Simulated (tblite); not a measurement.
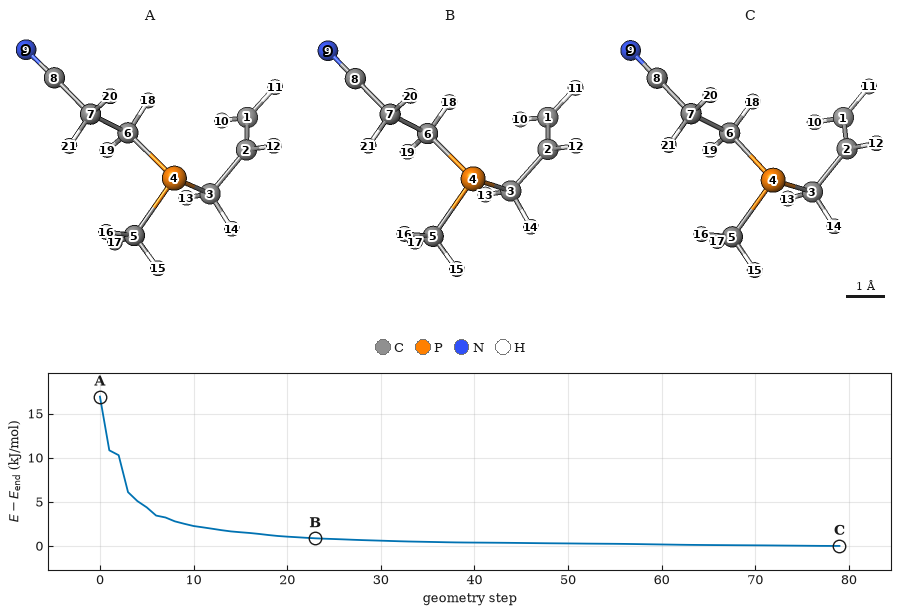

Frames of a relaxation of C$_{7}$H$_{12}$NP, marked on the history of the run. The picture is a ball-and-stick view, seen at a tilt.

These are results of tblite, GFN2-xTB geometry optimisation, gas phase, not measurements. 

### Describe the path.

The energy falls by 16.9 kJ/mol in 79 geometry steps. The atom that moves furthest after the best rigid fit is H11 (0.23 Å). By element the largest moves are H 0.23 Å, P 0.15 Å, N 0.15 Å, C 0.14 Å. Near-neighbour distances that change, for instance: C3–P4 1.825 → 1.873 Å, C7–C8 1.477 → 1.440 Å, C2–C3 1.512 → 1.488 Å, P4–C6 1.852 → 1.868 Å. Among the angles between lasting bonds that change: C2–C3–P4 101.8° → 110.6°, P4–C3–H14 111.5° → 106.2°, P4–C3–H13 113.7° → 109.6°. From step 0 to 23: H13 moves most (0.13 Å), energy −16.1 kJ/mol. From step 23 to 79: H11 moves most (0.19 Å), energy −0.87 kJ/mol.

Time and hardware: the GFN2-xTB geometry optimisation behind this (21 atoms in its input) needed 0.5 s on one thread of Arm Neoverse V2, with a peak memory of 0.18 GiB. The host was shared, so the time is rough.
